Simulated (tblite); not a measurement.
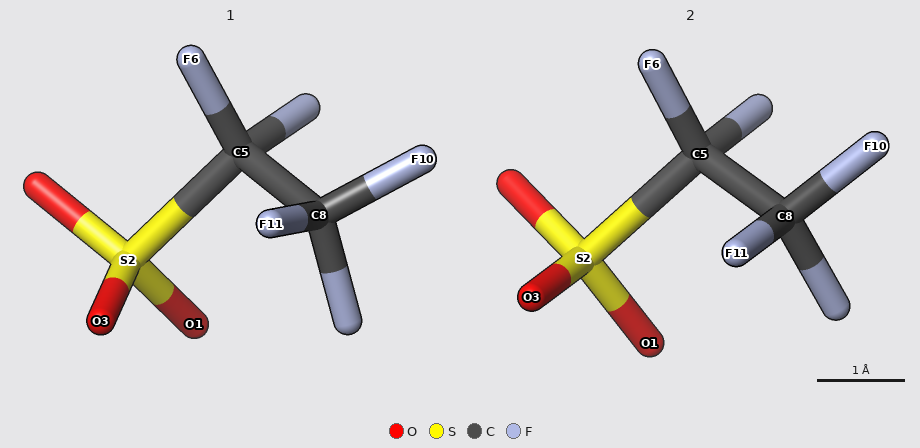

Two geometries of C2SO3F5 (charge −1), drawn at one scale. One is the start of a relaxation, the other its converged end. Style: stick. Shown at a tilt.

Theory: tblite, GFN2-xTB geometry optimisation, gas phase. 

Question: Which geometry has the lower energy?

Answer: Structure 1 is the relaxed one. After 73 geometry steps the energy has fallen by 0.036 eV. The largest move after the best rigid fit is that of an O atom, 0.44 Å. By element the largest moves are O 0.44 Å, F 0.43 Å, C 0.08 Å, S 0.07 Å. Among the contacts that change: C–F 1.374 → 1.362 Å, O–S 1.429 → 1.442 Å, C–F 1.321 → 1.332 Å, C–F 1.348 → 1.356 Å. Among the angles between lasting bonds that change: S–C–C 110.8° → 108.0°, S–C–F 109.4° → 111.5°. Cost: 0.43 s on 2 threads of Intel(R) Xeon(R) Platinum 8488C, with other jobs on the host.
